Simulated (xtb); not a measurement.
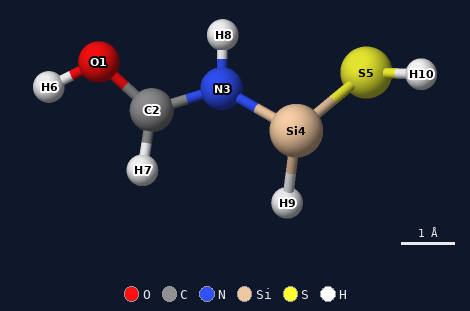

The structure as given in the input (ball-and-stick view, seen at a tilt; atoms are numbered from 1 in the order of the input).

# Run report: CH5NOSSi, geometry relaxation (part 1 of 2)

CH5NOSSi, computed with GFN2-xTB (xtb 6.7.1 later snapshot).

Input (input.xyz):
```
10

O     -0.47221000    -1.67738000     1.84537000
C     -0.62422000    -0.51192000     1.16477000
N      0.14260000    -0.25513000     0.04033000
Si    -0.20817000     0.65388000    -1.38179000
S      1.82481000     1.04363000    -1.82850000
H     -1.05984000    -1.66172000     2.73911000
H     -1.48857000     0.22460000     1.36314000
H      0.82242000    -1.00147000    -0.05807000
H     -0.64716000     2.02148000    -0.64316000
H      1.67262000     1.08989000    -3.15652000
```

Launch command:
```bash
xtb input.xyz -u 0 -o crude --gfn2 | tee out.txt
```

What the program printed:
```
* xtb version 6.7.1
   ID    Z sym.   atoms
    1    8 O      1
    2    6 C      2
    3    7 N      3
    4   14 Si     4
    5   16 S      5
    6    1 H      6-10

           -------------------------------------------------
          |                Calculation Setup                |
           -------------------------------------------------

          program call               : xtb input.xyz -u 0 -o crude --gfn2
          coordinate file            : input.xyz
          omp threads                :                     1

           -------------------------------------------------
          |                 G F N 2 - x T B                 |
           -------------------------------------------------

      * Hamiltonian:
        H0-scaling (s, p, d)           1.850000    2.230000    2.230000
        zeta-weighting                 0.500000
      * Dispersion:
        s8                             2.700000
        a1                             0.520000
        a2                             5.000000
        s9                             5.000000
      * Repulsion:
        kExp                           1.500000    1.000000
        rExp                           1.000000
      * Coulomb:
        alpha                          2.000000
        third order                    shell-resolved
        anisotropic                    true
        a3                             3.000000
        a5                             4.000000
        cn-shift                       1.200000
        cn-exp                         4.000000
        max-rad                        5.000000

          ...................................................
          :                      SETUP                      :
          :.................................................:
          :  # basis functions                  37          :
          :  # atomic orbitals                  35          :
          :  # shells                           17          :
          :  # electrons                        30          :
          :  max. iterations                   250          :
          :  Hamiltonian                  GFN2-xTB          :
          :  restarted?                      false          :
          :  GBSA solvation                  false          :
          :  PC potential                    false          :
          :  electronic temp.          300.0000000     K    :
          :  accuracy                    1.0000000          :
          :  -> integral cutoff          0.2500000E+02      :
          :  -> integral neglect         0.1000000E-07      :
          :  -> SCF convergence          0.1000000E-05 Eh   :
          :  -> wf. convergence          0.1000000E-03 e    :
          :  Broyden damping             0.4000000          :
          :  net charge                          0          :
          :  unpaired electrons                  0          :
          ...................................................

 iter      E             dE          RMSdq      gap      omega  full diag
   1    -16.5979514 -0.165980E+02  0.844E+00    2.05       0.0  T
   2    -16.3143867  0.283565E+00  0.759E+00    1.29       1.0  T
   3    -16.5017716 -0.187385E+00  0.578E+00    2.39       1.0  T
   4    -16.6834024 -0.181631E+00  0.295E+00    1.19       1.0  T
   5    -16.6898525 -0.645011E-02  0.196E+00    1.07       1.0  T
   6    -16.6884002  0.145236E-02  0.828E-01    1.02       1.0  T
   7    -16.6903266 -0.192638E-02  0.303E-01    1.04       1.0  T
   8    -16.6905388 -0.212225E-03  0.124E-01    1.05       1.0  T
   9    -16.6905344  0.437435E-05  0.680E-02    1.05       1.0  T
  10    -16.6905468 -0.123927E-04  0.292E-02    1.05       1.1  T
  11    -16.6905488 -0.204703E-05  0.123E-02    1.05       2.6  T
  12    -16.6905491 -0.256599E-06  0.980E-03    1.05       3.2  T
  13    -16.6905494 -0.317306E-06  0.224E-03    1.05      14.1  T
  14    -16.6905494  0.732310E-08  0.209E-03    1.05      15.2  T
  15    -16.6905494 -0.236449E-07  0.172E-04    1.05     183.4  T
  16    -16.6905494 -0.495071E-10  0.749E-05    1.05     422.2  T

   *** convergence criteria satisfied after 16 iterations ***

         #    Occupation            Energy/Eh            Energy/eV
      -------------------------------------------------------------
         1        2.0000           -0.7373908             -20.0654
       ...           ...                  ...                  ...
         9        2.0000           -0.4943580             -13.4522
        10        2.0000           -0.4710193             -12.8171
        11        2.0000           -0.4597617             -12.5108
        12        2.0000           -0.4546363             -12.3713
        13        2.0000           -0.3944440             -10.7334
        14        2.0000           -0.3605229              -9.8103
        15        2.0000           -0.3168999              -8.6233 (HOMO)
        16                         -0.2781882              -7.5699 (LUMO)
        17                         -0.1822435              -4.9591
        18                         -0.1737343              -4.7276
        19                         -0.1329461              -3.6176
        20                         -0.0790118              -2.1500
       ...                                ...                  ...
        35                          0.7190591              19.5666
      -------------------------------------------------------------
                  HL-Gap            0.0387117 Eh            1.0534 eV
             Fermi-level           -0.2975440 Eh           -8.0966 eV

 SCC (total)                   0 d,  0 h,  0 min,  0.006 sec
 SCC setup                      ...        0 min,  0.000 sec (  0.938%)
 Dispersion                     ...        0 min,  0.000 sec (  0.505%)
 classical contributions        ...        0 min,  0.000 sec (  0.094%)
 integral evaluation            ...        0 min,  0.001 sec ( 11.637%)
 iterations                     ...        0 min,  0.004 sec ( 65.363%)
 molecular gradient             ...        0 min,  0.001 sec ( 20.522%)
 printout                       ...        0 min,  0.000 sec (  0.790%)

         :::::::::::::::::::::::::::::::::::::::::::::::::::::
         ::                     SUMMARY                     ::
         :::::::::::::::::::::::::::::::::::::::::::::::::::::
         :: total energy             -16.589540867810 Eh    ::
         :: gradient norm              0.153362372037 Eh/a0 ::
         :: HOMO-LUMO gap              1.053397847313 eV    ::
         ::.................................................::
         :: SCC energy               -16.690554872301 Eh    ::
         :: -> isotropic ES            0.037945491490 Eh    ::
         :: -> anisotropic ES          0.000699104097 Eh    ::
         :: -> anisotropic XC         -0.001892563042 Eh    ::
         :: -> dispersion             -0.006795083000 Eh    ::
         :: repulsion energy           0.101014004491 Eh    ::
         :: add. restraining           0.000000000000 Eh    ::
         :: total charge               0.000000000000 e     ::
         :::::::::::::::::::::::::::::::::::::::::::::::::::::

      -----------------------------------------------------------
     |                   =====================                   |
     |                        A N C O P T                        |
     |                   =====================                   |
     |               Approximate Normal Coordinate               |
     |                Rational Function Optimizer                |
      -----------------------------------------------------------

          ...................................................
          :                      SETUP                      :
          :.................................................:
          :   optimization level             crude          :
          :   max. optcycles                   200          :
          :   ANC micro-cycles                  20          :
          :   degrees of freedom                24          :
          :.................................................:
          :   RF solver                   davidson          :
          :   write xtbopt.log                true          :
          :   linear?                        false          :
          :   energy convergence         0.5000000E-03 Eh   :
          :   grad. convergence          0.1000000E-01 Eh/α :
          :   maximum RF displ.          1.0000000          :
          :   Hlow (freq-cutoff)         0.1000000E-01      :
          :   Hmax (freq-cutoff)         5.0000000          :
          :   S6 in model hess.         20.0000000          :
          ...................................................

generating ANC from exact Hessian ...
Using Lindh-Hessian (1995)
 Shifting diagonal of input Hessian by    9.2001389904624881E-003
 Lowest  eigenvalues of input Hessian
    0.000000    0.000000    0.000000    0.000000    0.000000    0.000000
    0.010000    0.010706    0.012761    0.013745    0.014822    0.016033
    0.022749    0.030856    0.043913    0.051825    0.082433    0.104582
 Highest eigenvalues
    0.779483    0.816126    1.007059    1.408124    1.510039    1.883580

........................................................................
.............................. CYCLE    1 ..............................
........................................................................

 iter      E             dE          RMSdq      gap      omega  full diag
   1    -16.6905494 -0.166905E+02  0.546E-05    1.05       0.0  T
   2    -16.6905494  0.165137E-09  0.152E-04    1.05     208.1  T
   3    -16.6905494 -0.175692E-09  0.307E-05    1.05    1028.4  T
     SCC iter.                  ...        0 min,  0.001 sec
     gradient                   ...        0 min,  0.001 sec
 * total energy  :   -16.5895409 Eh     change       -0.1846345E-10 Eh
   gradient norm :     0.1533625 Eh/α   predicted     0.0000000E+00 (-100.00%)
   displ. norm   :     0.2955336 α      lambda       -0.3165962E-01
   maximum displ.:     0.1359584 α      in ANC's #17, #15, #18, ...

........................................................................
.............................. CYCLE    2 ..............................
........................................................................

 iter      E             dE          RMSdq      gap      omega  full diag
   1    -16.7266827 -0.167267E+02  0.124E+00    1.27       0.0  T
   2    -16.6874753  0.392075E-01  0.240E+00    1.03       1.0  T
   3    -16.7258066 -0.383313E-01  0.107E+00    1.26       1.0  T
   4    -16.7302822 -0.447561E-02  0.481E-01    1.19       1.0  T
   5    -16.7308747 -0.592453E-03  0.219E-01    1.16       1.0  T
   6    -16.7310661 -0.191445E-03  0.511E-02    1.15       1.0  T
   7    -16.7310644  0.175090E-05  0.277E-02    1.15       1.1  T
   8    -16.7310672 -0.283591E-05  0.816E-03    1.15       3.9  T
   9    -16.7310675 -0.278937E-06  0.280E-03    1.15      11.3  T
  10    -16.7310675  0.359849E-08  0.162E-03    1.15      19.5  T
  11    -16.7310675 -0.696809E-08  0.379E-04    1.15      83.5  T
  12    -16.7310675 -0.294804E-10  0.204E-04    1.15     155.2  T
     SCC iter.                  ...        0 min,  0.003 sec
     gradient                   ...        0 min,  0.001 sec
 * total energy  :   -16.6113647 Eh     change       -0.2182378E-01 Eh
   gradient norm :     0.0675254 Eh/α   predicted    -0.1721238E-01 ( -21.13%)
   displ. norm   :     0.2549817 α      lambda       -0.9148300E-02
   maximum displ.:     0.1252295 α      in ANC's #4, #15, #6, ...

........................................................................
.............................. CYCLE    3 ..............................
........................................................................

 iter      E             dE          RMSdq      gap      omega  full diag
   1    -16.7575248 -0.167575E+02  0.108E+00    1.35       0.0  T
   2    -16.7403000  0.172248E-01  0.156E+00    1.10       1.0  T
   3    -16.7567006 -0.164006E-01  0.935E-01    1.35       1.0  T
   4    -16.7598910 -0.319045E-02  0.399E-01    1.28       1.0  T
   5    -16.7604278 -0.536721E-03  0.102E-01    1.25       1.0  T
   6    -16.7604388 -0.110479E-04  0.535E-02    1.24       1.0  T
   7    -16.7604387  0.110323E-06  0.347E-02    1.24       1.0  T
   8    -16.7604442 -0.549895E-05  0.715E-03    1.24       4.4  T
   9    -16.7604444 -0.188152E-06  0.269E-03    1.24      11.8  T
  10    -16.7604444  0.815560E-08  0.194E-03    1.24      16.3  T
  11    -16.7604444 -0.996189E-08  0.547E-04    1.24      57.8  T
  12    -16.7604444  0.235705E-09  0.352E-04    1.24      89.8  T
     SCC iter.                  ...        0 min,  0.003 sec
     gradient                   ...        0 min,  0.001 sec
 * total energy  :   -16.6139228 Eh     change       -0.2558109E-02 Eh
   gradient norm :     0.0340058 Eh/α   predicted    -0.4871544E-02 (  90.44%)
   displ. norm   :     0.1123773 α      lambda       -0.2392402E-02
   maximum displ.:     0.0509848 α      in ANC's #15, #5, #8, ...

........................................................................
.............................. CYCLE    4 ..............................
........................................................................

 iter      E             dE          RMSdq      gap      omega  full diag
   1    -16.7508575 -0.167509E+02  0.243E-01    1.21       0.0  T
   2    -16.7508801 -0.225866E-04  0.158E-01    1.22       1.0  T
   3    -16.7508744  0.564303E-05  0.913E-02    1.21       1.0  T
   4    -16.7507782  0.962565E-04  0.131E-01    1.23       1.0  T
   5    -16.7508824 -0.104276E-03  0.333E-02    1.21       1.0  T
   6    -16.7508845 -0.204613E-05  0.986E-03    1.22       3.2  T
   7    -16.7508846 -0.124812E-06  0.508E-03    1.21       6.2  T
   8    -16.7508846 -0.152418E-07  0.325E-03    1.21       9.7  T
   9    -16.7508847 -0.416604E-07  0.103E-03    1.22      30.7  T
  10    -16.7508847 -0.130203E-08  0.255E-04    1.22     123.9  T
  11    -16.7508847  0.805684E-10  0.160E-04    1.22     198.0  T
     SCC iter.                  ...        0 min,  0.002 sec
     gradient                   ...        0 min,  0.001 sec
 * total energy  :   -16.6150232 Eh     change       -0.1100394E-02 Eh
   gradient norm :     0.0092024 Eh/α   predicted    -0.1211307E-02 (  10.08%)
   displ. norm   :     0.0500542 α      lambda       -0.1417430E-03
   maximum displ.:     0.0245864 α      in ANC's #8, #7, #2, ...

........................................................................
.............................. CYCLE    5 ..............................
........................................................................

 iter      E             dE          RMSdq      gap      omega  full diag
   1    -16.7507097 -0.167507E+02  0.168E-01    1.23       0.0  T
   2    -16.7503697  0.339971E-03  0.223E-01    1.19       1.0  T
   3    -16.7506966 -0.326825E-03  0.139E-01    1.23       1.0  T
   4    -16.7507757 -0.791360E-04  0.227E-02    1.22       1.4  T
   5    -16.7507759 -0.162332E-06  0.133E-02    1.22       2.4  T
   6    -16.7507766 -0.723567E-06  0.219E-03    1.22      14.5  T
   7    -16.7507766 -0.113002E-07  0.109E-03    1.22      28.9  T
   8    -16.7507766 -0.757311E-09  0.560E-04    1.22      56.5  T
   9    -16.7507766 -0.438583E-10  0.310E-04    1.22     102.0  T
     SCC iter.                  ...        0 min,  0.002 sec
     gradient                   ...        0 min,  0.001 sec
 * total energy  :   -16.6151322 Eh     change       -0.1090443E-03 Eh
   gradient norm :     0.0063584 Eh/α   predicted    -0.7105090E-04 ( -34.84%)
   displ. norm   :     0.0892906 α      lambda       -0.1609719E-03
   maximum displ.:     0.0397701 α      in ANC's #2, #8, #1, ...

   *** GEOMETRY OPTIMIZATION CONVERGED AFTER 5 ITERATIONS ***

------------------------------------------------------------------------
 total energy gain   :        -0.0255913 Eh      -16.0588 kcal/mol
 total RMSD          :         0.1315404 a0        0.0696 Å
 total power (kW/mol):       -13.4380070 (step)-3186.5604 (real)
------------------------------------------------------------------------

 ANCopt (total)                0 d,  0 h,  0 min,  0.021 sec
 optimizer setup                ...        0 min,  0.000 sec (  0.262%)
 model hessian                  ...        0 min,  0.000 sec (  1.185%)
 ANC generation                 ...        0 min,  0.000 sec (  0.489%)
 coordinate transformation      ...        0 min,  0.000 sec (  0.124%)
 single point calculation       ...        0 min,  0.020 sec ( 93.513%)
 optimization log               ...        0 min,  0.000 sec (  1.221%)
 hessian update                 ...        0 min,  0.000 sec (  0.091%)
 rational function              ...        0 min,  0.000 sec (  1.155%)
```

Time and hardware: the xtb run behind this (10 atoms in its input) needed 0.05 s of wall time on one thread of Arm Neoverse V2. The host was shared with other jobs.
